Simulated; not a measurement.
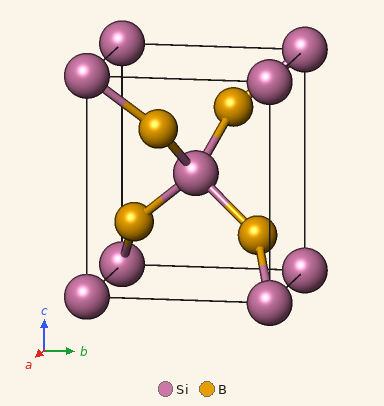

We look at a ball-and-stick model of the crystal slightly off an axis. The lines enclose the conventional unit cell; boundary atoms appear with their images. Cell: a = 4.11 Å, b = 4.11 Å, c = 4.96 Å, α = 90.00°, β = 90.00°, γ = 90.00°.

The starting point was a structure type filled with these elements by a generator (whether the compound takes this form wasn't checked). Earlier steps of the study may have refined or changed the cell and positions. An electronic-structure calculation with the program was run on it.

**Explain the picture.**

The stoichiometry is SiB$_{2}$. It belongs to space group P-4n2 (No. 118) and has a primitive tetragonal lattice. With Z = 2, the cell contains 2 Si, 4 B. About every Si there are four B in a tetrahedral arrangement at about 2.0 Å. B is coordinated by two Si and one B (about 2.0 Å to Si, 1.6 Å to B). The bonds build a three-dimensional framework.

All computed values are from DFT PBE, scalar-relativistic, plane waves, PAW. Settings: plane-wave cutoff 420 eV, the zone sampled with 10×10×8 points, Gaussian smearing of 0.1 eV, no spin polarisation.

**How large a gap does the method give, if there is one?**

A metal: bands cross the Fermi level.

**What net charge does each kind of atom have (Bader)?**

Si +1.97 e; B -0.98 e.

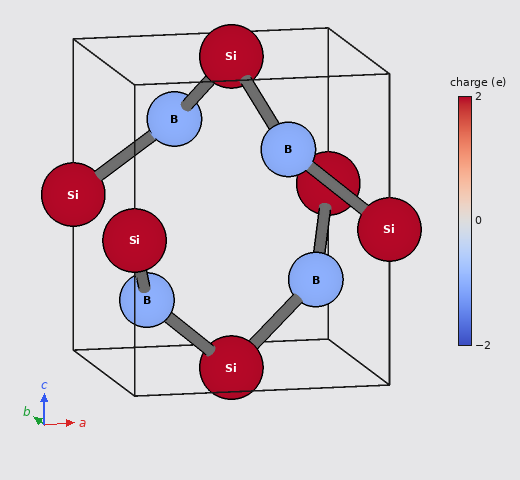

The atoms coloured by those charges. The run's cell of 6 atoms is drawn, so axes and origin can differ from the first picture.

**Is this the optimised geometry for these settings?**

Yes. The largest force is 0.01 eV/Å. The pressure is 0.0 GPa, close to zero.

Timing: the PBE single point behind this (6 atoms in its input) took 3 min of wall time on one thread of Arm Neoverse V1, with a peak memory of 0.48 GiB. The command was `dft run input.yaml --threads 1 --pin off --max-ram 2560MiB --backend cpu --events-out ev --progress --plain --runs-dir out`. The host was shared with other jobs. The program was a development build.
